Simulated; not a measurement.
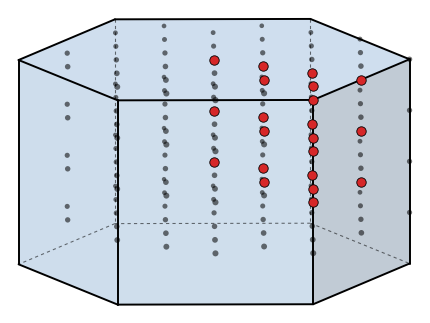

The Γ-centred 6×6×4 k-point mesh of a calculation on AcC (DFT PBE, scalar-relativistic, plane waves, PAW), folded into the first Brillouin zone of the 4-atom cell that was run; each point of the zone's surface is drawn once. One point of each star is marked in colour. Space group P6_3/mmc. The structure was generated and need not be a known form of this composition.

```
Ac C
1.0
     4.22589    0.00000    0.00000
    -2.11295    3.65973    0.00000
     0.00000    0.00000    5.88986
Ac C
2 2
Direct
  0.00000 0.00000 0.00000
  0.00000 0.00000 0.50000
  0.33333 0.66667 0.25000
  0.66667 0.33333 0.75000
```

Q: To how many irreducible points do the crystal's point group and time reversal reduce the mesh (magnetic order left aside)?

A: 21 of 144.

Q: List one member of each star with its weight, in the reciprocal vectors of this cell.

A:
| k₁ | k₂ | k₃ | weight |
| --- | --- | --- | --- |
| 0 | 0 | 0 | 1 |
| 0 | 0 | 1/4 | 2 |
| 1/6 | 0 | 0 | 6 |
| 1/6 | 0 | 1/4 | 12 |
| 1/3 | −1/6 | 0 | 6 |
| 0 | 0 | 1/2 | 1 |
| 1/3 | −1/6 | 1/4 | 12 |
| 1/3 | 0 | 0 | 6 |
| 1/6 | 0 | 1/2 | 6 |
| 1/3 | 0 | 1/4 | 12 |
| 1/3 | −1/6 | 1/2 | 6 |
| 1/2 | −1/6 | 0 | 12 |
| 1/3 | 0 | 1/2 | 6 |
| 1/2 | −1/6 | 1/4 | 24 |
| 1/2 | 0 | 0 | 3 |
| 1/2 | 0 | 1/4 | 6 |
| 1/2 | −1/6 | 1/2 | 12 |
| 2/3 | −1/3 | 0 | 2 |
| 1/2 | 0 | 1/2 | 3 |
| 2/3 | −1/3 | 1/4 | 4 |
| 2/3 | −1/3 | 1/2 | 2 |

Q: How fine is the mesh?

A: Spacing |bᵢ|/nᵢ = 0.286, 0.286, 0.267 1/Å (2π included).

The PBE single point behind this (4 atoms in its input) took 2 s of wall time on 2 threads (processor not recorded). The program was a development build.
